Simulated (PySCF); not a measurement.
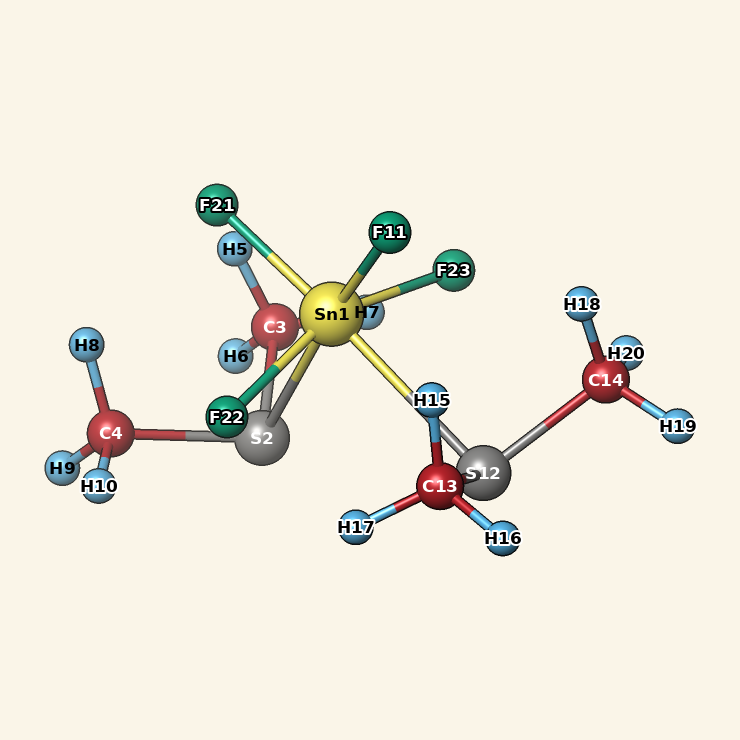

S12 lies behind C13. The molecule seen a little off the C13–S12 bond, C13 in front. Distant atoms are faded towards the background colour. Computed geometry: PBE0-D3(BJ)/def2-SVP optimisation. No frequency run is at hand to confirm it as a minimum.

**What is the torsion angle H15–C13–S12–Sn1? The sign is positive where the front bond must turn clockwise to cover the back bond.**

−47°, synclinal (gauche).

Time and hardware: the PBE0-D3(BJ)/def2-SVP geometry optimisation behind this (23 atoms in its input) took 4.3 min on 2 threads of Intel Xeon 6975P-C, with a peak memory of 1.7 GiB. The host was shared with other jobs, which can slow a run.
